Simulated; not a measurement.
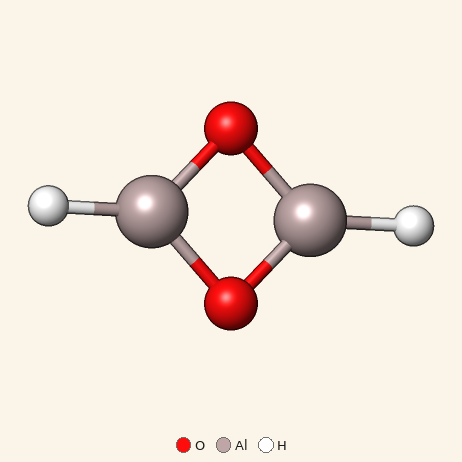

The picture comes from a calculation with the program.

The picture shows a molecular structure as a ball-and-stick model.

### Give the formula.

Al2H2O2, 6 atoms: 2 aluminium, 2 hydrogen and 2 oxygen.

### Which point group does it belong to?

D2h.

### How many bonds of each kind are drawn?

4 Al–O, 2 Al–H. Sticks follow a distance rule.

### How many atoms are distinct by symmetry?

3: 2 O, 2 Al, 2 H.

Timing: the run behind this (6 atoms in its input) needed 23 s of wall time on 2 threads of Arm Neoverse V1. The host was shared with other jobs. The program was a development build.
